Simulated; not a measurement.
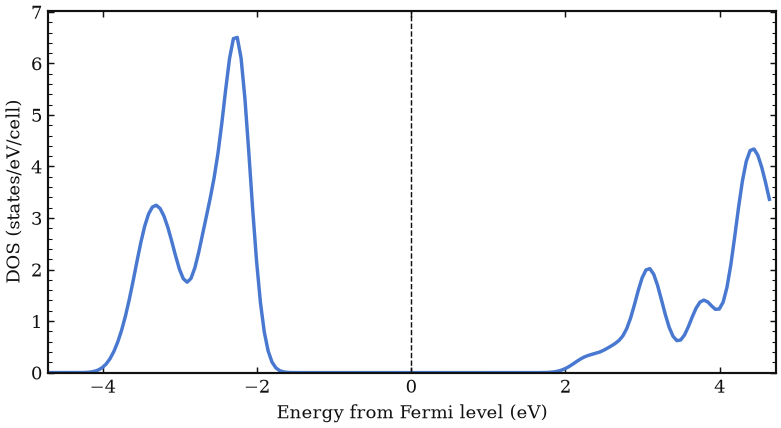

Density of states. Energies are counted from the Fermi level, put mid-gap where there is a gap. The curve is built from the levels of the k mesh with Gaussians 0.4 eV wide, which also blur the band edges.

The material is CaSe, space group F-43m (No. 216), 2 atoms in the cell, zincblende type, hydrostatic strain −3.0%; a = 4.50 Å, b = 4.50 Å, c = 4.50 Å, α = 60.00°, β = 60.00°, γ = 60.00°.

Level of theory: DFT, HSE06, plane waves, PAW, no spin polarisation, 4×4×4 k mesh, 420 eV cutoff.

> Is there a gap at the Fermi level, and how wide?

There is a gap; over the k points computed it is 4.41 eV (indirect; the smallest direct gap is 4.53 eV).

> How wide is the upper valence band?

The upper group of valence states starts about 1.5 eV under the valence-band top (which lies at −2.2 eV on this axis), with a gap beneath it; it holds about 6 electrons a cell.

The k mesh is coarse, so the curve is spiky and fine features aren't converged.

Timing: the HSE06 single point behind this (2 atoms in its input) took 14 s of wall time on 4 threads of Arm Neoverse V1, with a peak memory of 0.74 GiB. The host was shared, and the program was a development build.
